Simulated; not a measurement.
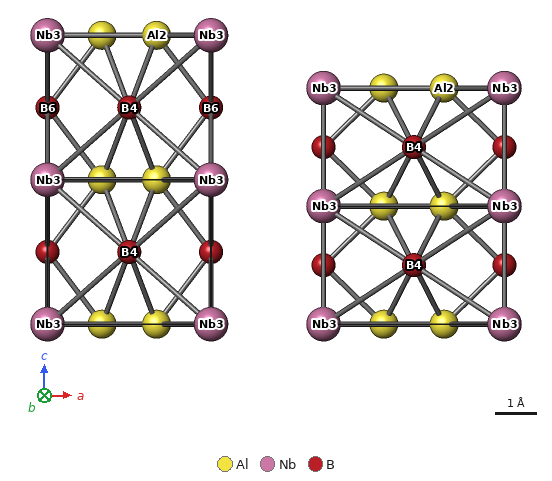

Two geometries of crystalline NbAl2B3 (a generated structure, set up in P6/mmm) (coarse preliminary run), drawn at one scale. One is the start of a relaxation, the other its converged end. Style: ball-and-stick. Shown: the cell of the calculation, repeated 1 × 1 × 2 with one cell outlined, along the b axis.

Level of theory: DFT PBE, scalar-relativistic, plane waves, PAW. Set-up: plane-wave cutoff 420 eV; k-point mesh 6 × 6 × 6; occupations gaussian; smearing width 0.1 eV; no spin polarisation; cell and atoms relaxed; force threshold 0.04 eV/Å; at most 70 steps.

Which of the two is the end point?

The left one is the relaxed one. After 7 accepted moves (9 points after the start) the energy has fallen by 430 meV per atom. All forces vanish by symmetry, so only the cell relaxes. Pressure: 17.67 GPa at the start and 0.05 GPa at the end. At 2 points the geometry stayed and the basis and grid were re-selected for the new cell (energy shift of 7.9 meV per atom at most each time). The atoms keep their places relative to the cell (all moves are under 0.005 Å). The drawn cell changes as follows: a = b 5.105 → 4.613 Å (−9.6 %), c 2.884 → 3.529 Å (+22.4 %); the volume changes by −0.1 %. Near-neighbour distances that change, for instance: Nb–Nb 2.884 → 3.529 Å, Al–Nb 2.947 → 2.663 Å, Al–B 2.062 → 2.211 Å, B–Nb 2.932 → 2.904 Å. The space group stays P6/mmm (No. 191).

Time and hardware: the PBE cell relaxation behind this (6 atoms in its input) took 14 s (wall time) on one thread of Intel Xeon 6975P-C (Granite Rapids), with a peak memory of 0.41 GiB. Command: `dft run input.yaml --threads 1 --pin off --max-ram 2560MiB --backend cpu --events-out ev --progress --plain --runs-dir out`. The host was shared, so the time is rough. The program was a development build.
